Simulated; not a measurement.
**Ligand exchange: C2H3Cl + C2H10GeSi → C2H6Si + C2H7ClGe**

Species: C2H3Cl `C=CCl`, singlet; C2H10GeSi `C[CH2][GeH2][SiH3]`, singlet; C2H6Si (vinylsilane) `C=C[SiH3]`, singlet; C2H7ClGe `C[CH2][GeH2][Cl]`, singlet. The partners trade Cl for SiH3: C–Cl and Ge–SiH3 bonds give way to C–SiH3 and Ge–Cl.

Shapes, held fixed at every level: PBE0-D4/def2-TZVP. Flexible molecules stand in one conformer, not always the lowest. Programs: an electronic-structure code. Electronic energies: no zero-point or thermal term.

```csv
level,kind,ΔE (kJ/mol),less CCSD(T)/def2-TZVPP
r2SCAN-D4/def2-TZVPP,meta-GGA,-112.7,+6.1
B3LYP-D4/def2-TZVPP,global hybrid,-116.1,+2.7
PBE0-D4/def2-TZVPP,global hybrid,-108.6,+10.2
wB97M-V/def2-TZVPP,range-separated hybrid,-121.8,-3.0
B2PLYP/def2-TZVPP,double hybrid,-121.1,-2.3
MP2/def2-TZVPP,perturbation theory,-124.8,-6.0
CCSD(T)/def2-TZVPP,coupled cluster or CI,-118.8,0.0
```

The highest level, CCSD(T)/def2-TZVPP, gives ΔE = -118.8 kJ/mol; the levels span -124.8 to -108.6. The column of differences is taken from that level and isn't an error. No measured value is set beside it here. Relativity is left out for Ge unless named. Correlated rows may include outer-core shells of Ge, which these sets cover unevenly.

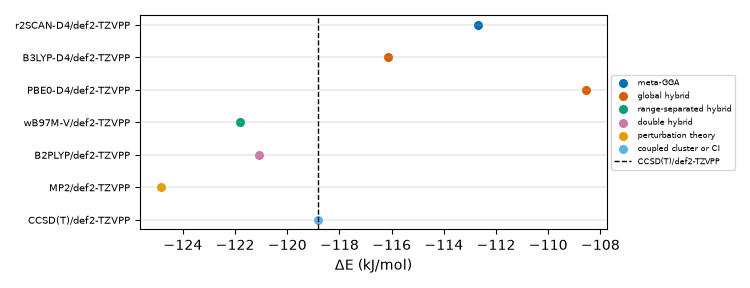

The values of the table, level by level.

Cost: 27 timed runs behind this (inputs of 6 to 14 atoms) needed 0.6 s to 2.5 min of wall time each (median 3.1 s), on 2 to 4 threads of AMD EPYC 7R13 or Intel Xeon Platinum 8488C (where recorded), plus one NVIDIA H100 GPU for 6 of the runs. Some hosts and some GPUs were shared with other jobs. The program was a development build.
